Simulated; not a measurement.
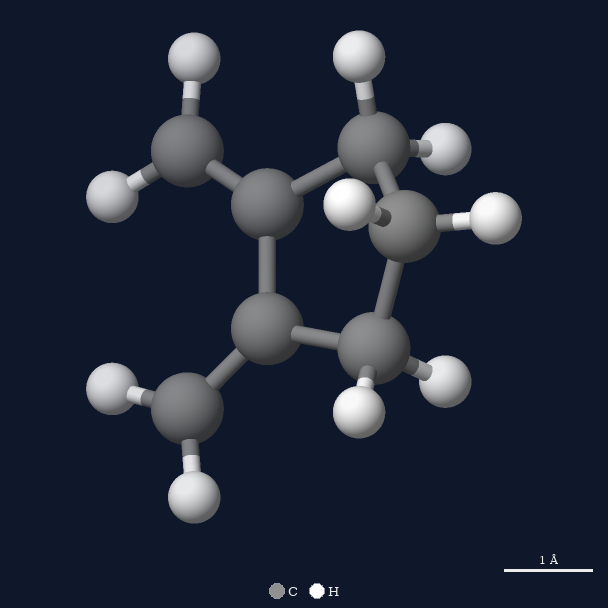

Starting geometry of the run.

Input:

```yaml
crystal:
  periodic: [false, false, false]
  atoms:
    - {symbol: C, position_ang: [-0.459505, -2.133187, 0.379536]}
    - {symbol: C, position_ang: [-0.040535, -0.876703, 0.259485]}
    - {symbol: C, position_ang: [1.381526, -0.407525, 0.443783]}
    - {symbol: C, position_ang: [1.446657, 0.891130, -0.359087]}
    - {symbol: C, position_ang: [0.059551, 1.498259, -0.152554]}
    - {symbol: C, position_ang: [-0.857361, 0.300885, -0.109097]}
    - {symbol: C, position_ang: [-2.157841, 0.315299, -0.387027]}
    - {symbol: H, position_ang: [0.226985, -2.933287, 0.631344]}
    - {symbol: H, position_ang: [-1.497761, -2.406642, 0.229804]}
    - {symbol: H, position_ang: [2.115740, -1.154696, 0.138698]}
    - {symbol: H, position_ang: [1.556745, -0.192360, 1.505317]}
    - {symbol: H, position_ang: [2.256513, 1.551326, -0.044486]}
    - {symbol: H, position_ang: [1.594639, 0.662205, -1.418753]}
    - {symbol: H, position_ang: [-0.226286, 2.221603, -0.917725]}
    - {symbol: H, position_ang: [0.025167, 2.015499, 0.814476]}
    - {symbol: H, position_ang: [-2.762441, -0.583340, -0.341365]}
    - {symbol: H, position_ang: [-2.661785, 1.231532, -0.672329]}
basis:
  gaussian: {orbitals: def2-SVP}
hamiltonian: {xc: {name: PBE}}
md: {timestep: 0.5 fs, n_steps: 20, ensemble: nve, temperature: 700, initial_velocities: maxwell_boltzmann, seed: 315}
```

It was started with:

```sh
dft run in.yaml --threads 2 --pin off --events-out ev --progress --plain --max-ram 22528MiB --backend cpu
```

Output (its end):

```
mean field -7405.01934395 eV, -272.1294415879 hartree, gradient 1.2e-5 eV, S^2 0.000000; 1 other end points of the search recorded, 0 dependent functions left out
the calculation of the forces begins
reference -7405.01938029 eV, -272.1294429233 hartree; 26, 26 occupied and 122, 122 virtual orbitals, 1686 factors
md step    20: t =    10.00 fs  T =   381.9 K  F+E_penalty+E_count = -7405.01934395 eV  E_kin = 0.740510 eV  conserved = -7404.27883400 eV  (51 SCF iters)
Total energy: -7405.01938029 eV, -272.1294429233 hartree
Atom 0 at    -0.442966    -2.203703     0.443373 Å, force    -1.407849     1.243514    -0.513457 eV/Å
Atom 1 at    -0.026009    -0.917821     0.212727 Å, force     0.024318    -1.522955    -0.382973 eV/Å
Atom 2 at     1.379613    -0.446304     0.403214 Å, force     0.393862     1.335307     1.147326 eV/Å
Atom 3 at     1.450417     0.962832    -0.342203 Å, force     0.212325    -0.381089     3.206774 eV/Å
Atom 4 at     0.042189     1.529017    -0.144130 Å, force     0.892043    -2.146435     1.686842 eV/Å
Atom 5 at    -0.823687     0.250253    -0.188897 Å, force    -1.467659     1.236556     0.826143 eV/Å
Atom 6 at    -2.174535     0.376343    -0.350873 Å, force     0.614077     0.002258    -0.680400 eV/Å
Atom 7 at     0.123737    -3.038597     0.845457 Å, force     0.690491    -0.128346    -0.004594 eV/Å
Atom 8 at    -1.524366    -2.425827     0.287140 Å, force     0.321004     0.010033     0.099130 eV/Å
Atom 9 at     2.194965    -1.207700     0.291536 Å, force    -0.324075     0.429204    -0.329493 eV/Å
Atom 10 at     1.320823    -0.221618     1.517807 Å, force     0.690966     0.124731    -0.509190 eV/Å
Atom 11 at     2.284048     1.630416    -0.010639 Å, force    -0.253012    -0.273160     0.155615 eV/Å
Atom 12 at     1.554774     0.860167    -1.365192 Å, force     0.576217    -0.725905    -2.961512 eV/Å
Atom 13 at    -0.190863     2.205946    -0.884899 Å, force    -0.839625     1.821982    -2.521792 eV/Å
Atom 14 at    -0.073039     2.162387     0.765679 Å, force    -0.029345    -0.611945     0.406818 eV/Å
Atom 15 at    -2.883017    -0.460731    -0.323796 Å, force    -0.035730    -0.180174     0.048816 eV/Å
Atom 16 at    -2.567155     1.354727    -0.699698 Å, force    -0.058008    -0.233576     0.325949 eV/Å
Dipole moment:     0.091555     0.115569     0.022994 e Å
```

The run converged.

Timing: the run behind this (17 atoms in its input) needed 57 s of wall time on 2 threads of AMD EPYC 7R13. The host was shared with other jobs. The program was a development build.
